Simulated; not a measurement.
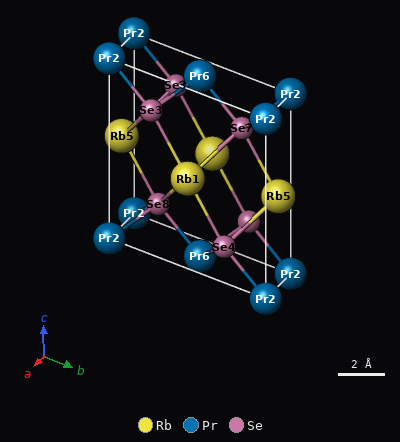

Figure 1. The structure as given in the input (ball-and-stick view of the reduced cell, seen slightly off an axis; atoms are numbered from 1 in the order of the input). An atom can appear more than once, as a periodic image.

## RbPrSe2: single-point calculation (part 1 of 2)

System: RbPrSe2 (R-3m, 8 atoms in the cell).
Method: DFT PBE, scalar-relativistic, plane waves, PAW.

The structure was built on a prototype by a generator; it need not be a known phase. The run did not end well. It belongs to a series of runs on one base structure; here: random orbitals: random, more filling. Figures and captions count atoms from 1; the log counts them from 0 in places.

## Input file
```yaml
crystal:
  lattice:
    - [2.17478286, 1.25561147, 7.89529168]
    - [-2.17478286, -1.25561147, 15.79058336]
    - [0.0, -5.02244588, 15.79058336]
  atoms:
    - { symbol: Rb, position: [0.5, 0.5, 0.0] }
    - { symbol: Pr, position: [0.0, 0.0, 0.0], spin: 3.0 }
    - { symbol: Se, position: [0.2667, 0.2667, 0.0] }
    - { symbol: Se, position: [0.7333, 0.7333, 0.0] }
    - { symbol: Rb, position: [0.5, 0.5, 0.5] }
    - { symbol: Pr, position: [0.0, 0.0, 0.5], spin: -3.0 }
    - { symbol: Se, position: [0.2667, 0.2667, 0.5] }
    - { symbol: Se, position: [0.7333, 0.7333, 0.5] }
basis:
  ecutwfc: 420
  ecutrho_ratio: 4
kpoints:
  mp_grid: { grid: [5, 5, 5] }
hamiltonian:
  xc: pbe
  hubbard:
    sites:
      - { site: 1, l: f, u_eff: 0.0, starting_ns: [{ spin: up, occupation_matrix: s1up }, { spin: down, occupation_matrix: s1down }] }
      - { site: 5, l: f, u_eff: 0.0, starting_ns: [{ spin: up, occupation_matrix: s5up }, { spin: down, occupation_matrix: s5down }] }
    occupation_matrices:
      s1up:
        matrix:
          - [0.437, 0.09047, -0.13993, -0.02915, 0.30622, -0.1374, 0.2846]
          - [0.09047, 0.04178, 0.00377, 0.01132, 0.0726, -0.0527, 0.06195]
          - [-0.13993, 0.00377, 0.63097, 0.28102, -0.09707, -0.31433, 0.01861]
          - [-0.02915, 0.01132, 0.28102, 0.17027, 0.06523, -0.17943, -0.06145]
          - [0.30622, 0.0726, -0.09707, 0.06523, 0.6406, -0.17856, -0.24458]
          - [-0.1374, -0.0527, -0.31433, -0.17943, -0.17856, 0.30946, -0.08162]
          - [0.2846, 0.06195, 0.01861, -0.06145, -0.24458, -0.08162, 0.75993]
      s1down:
        matrix:
          - [0.02, 0.0, 0.0, 0.0, 0.0, 0.0, 0.0]
          - [0.0, 0.02, 0.0, 0.0, 0.0, 0.0, 0.0]
          - [0.0, 0.0, 0.02, 0.0, 0.0, 0.0, 0.0]
          - [0.0, 0.0, 0.0, 0.02, 0.0, 0.0, 0.0]
          - [0.0, 0.0, 0.0, 0.0, 0.02, 0.0, 0.0]
          - [0.0, 0.0, 0.0, 0.0, 0.0, 0.02, 0.0]
          - [0.0, 0.0, 0.0, 0.0, 0.0, 0.0, 0.02]
      s5up:
        matrix:
          - [0.02, 0.0, 0.0, 0.0, 0.0, 0.0, 0.0]
          - [0.0, 0.02, 0.0, 0.0, 0.0, 0.0, 0.0]
          - [0.0, 0.0, 0.02, 0.0, 0.0, 0.0, 0.0]
          - [0.0, 0.0, 0.0, 0.02, 0.0, 0.0, 0.0]
          - [0.0, 0.0, 0.0, 0.0, 0.02, 0.0, 0.0]
          - [0.0, 0.0, 0.0, 0.0, 0.0, 0.02, 0.0]
          - [0.0, 0.0, 0.0, 0.0, 0.0, 0.0, 0.02]
      s5down:
        matrix:
          - [0.10752, -0.01849, 0.06582, -0.13918, -0.18304, 0.12594, 0.04555]
          - [-0.01849, 0.56802, -0.00759, -0.18166, -0.13363, -0.38465, -0.1452]
          - [0.06582, -0.00759, 0.7927, -0.12281, 0.07351, -0.09879, 0.31994]
          - [-0.13918, -0.18166, -0.12281, 0.32354, 0.35328, -0.05729, -0.02607]
          - [-0.18304, -0.13363, 0.07351, 0.35328, 0.5202, -0.20584, 0.03235]
          - [0.12594, -0.38465, -0.09879, -0.05729, -0.20584, 0.48641, 0.07954]
          - [0.04555, -0.1452, 0.31994, -0.02607, 0.03235, 0.07954, 0.1916]
    ns_hold: { iters: 12 }
scf:
  occupations: { method: gaussian, width: 0.05 }
  lower_state_search: "off"
  max_iter: 150
output:
  forces: true
  stress: true
  eigenvalues: true
  populations: true
  hubbard: { sites: [{ site: 1, l: f }, { site: 5, l: f }] }
magnetization:
  spin_polarized: true
```

Hardware: 8 threads of Arm Neoverse V2, 24 GiB of memory available, shared host.

Launched with:
```bash
dft run input.yaml --threads 8 --pin off --max-ram 12288MiB --backend cpu --events-out ev --progress --plain --runs-dir out
```

## What the program printed
```
Warning: crystal.symmetry: narrowed to the stabiliser of the occupation matrices — unitary ops 4 → 2, anti-unitary 4 → 0; lowered by the specified shells (site 1, l: f), (site 5, l: f); largest admitted image defect 4.4e-16, smallest excluded 5.7e-1 — at a splitting's scale: the group the occupation matrices' own texture admits
basis.fft_grid_basis auto: the FFT boxes are laid along the combinations [[1, 0, 0], [0, 1, -1], [-2, 1, 0]] of the cell's own vectors, 8.285, 4.350 and 7.534 Å long. The dense box has 60×30×54 points. Along the cell's own vectors, as sized, it would have 60×108×120, 8.00 times as many. basis.fft_grid_basis: typed keeps the cell's own vectors: state it where this run's energies or levels are differenced outside the engine with another run's, or held beside a run that keeps those vectors.
Rb: projections on atomic orbitals take those of the free atom [Ar 3d10] 4s2 4p6 5s1, of charge +0.00 (hamiltonian.pseudopotentials.projection_atoms); the dataset's partial waves leave at most 2.5e-6 of an orbital's norm unspanned inside its sphere
Pr: projections on atomic orbitals take those of the free atom [Kr 4d10] 4f3 5s2 5p6 5d0 6s2, of charge +0.00 (hamiltonian.pseudopotentials.projection_atoms); the dataset's partial waves leave at most 1.4e-3 of an orbital's norm unspanned inside its sphere
Se: projections on atomic orbitals take those of the free atom [Ar] 3d10 4s2 4p4, of charge +0.00 (hamiltonian.pseudopotentials.projection_atoms); the dataset's partial waves leave at most 2.3e-6 of an orbital's norm unspanned inside its sphere
band count auto-derived: 71, from the close of a first SCF at 69 (N_el = 108.0; filled up to band 54; 69 by the electrons, moments and atoms)
Engine: dft, aarch64-unknown-linux-gnu
Pseudopotentials: kind: paw
Pseudopotential: Rb, paw, valence charge 9, recommended cutoff 420 eV (normal), Rb.paw
Pseudopotential: Pr, paw, valence charge 13, recommended cutoff 420 eV (normal), Pr.paw
Pseudopotential: Se, paw, valence charge 16, recommended cutoff 420 eV (normal), Se.paw
Functional definition: PBE
  parameter kappa = 0.804
  parameter beta = 0.06672455060314922
  exchange = pbe_x(kappa = kappa, mu = beta*pi^2/3)
  correlation = pbe_c(beta = beta)
Crystal: 8 atoms, lattice volume = 258.714 Å³
Basis set: ecut = 420 eV, 5081 PW (Γ), FFT grids on a1, a2−a3, −2a1+a2, exchange–correlation on 120×60×108 points (8 copies of the dense FFT grid, shifted against one another)
Bands: 69, of which v1, the nominal top of the filled ones, is band 54 counted from 1 (53 counted from 0)
Symmetry: 2 space group operations
k-points: 63 of 125
Non-local potential: Rb, projectors of the file, l = 0: 3, l = 1: 2, l = 2: 2
Non-local potential: Pr, projectors of the file, l = 0: 3, l = 1: 2, l = 2: 2, l = 3: 3
Non-local potential: Se, projectors of the file, l = 0: 2, l = 1: 2, l = 2: 3, l = 3: 1
PAW form: soft (Blöchl's): semilocal exchange-correlation on the pseudo side does not see the compensation charge
PAW one-centre angular grid: Rb, 110 points (default); XC on 64 Gauss nodes
PAW one-centre angular grid: Pr, 590 points (default); XC on 64 Gauss nodes
PAW one-centre angular grid: Se, 590 points (default); XC on 64 Gauss nodes
Initial density: superposition of atomic densities (chi_scale 0.1, normalization cell, long waves kept (reshape's long-wave potential 0.08 eV rms))
Starting moments: Σ|m| = 6 μB on 2 of 8 sites
Initial wavefunctions: pseudopotential atomic-orbital guess
Functional: x = pbe(κ = 0.804, μ = 0.2195149727645171), c = pbe(β = 0.06672455060314922)
```

Cost: the run behind this (8 atoms in its input) was stopped at its time limit after 1.8 min of wall time on 8 threads of Arm Neoverse V2. The machine was shared, and the program was a development build.
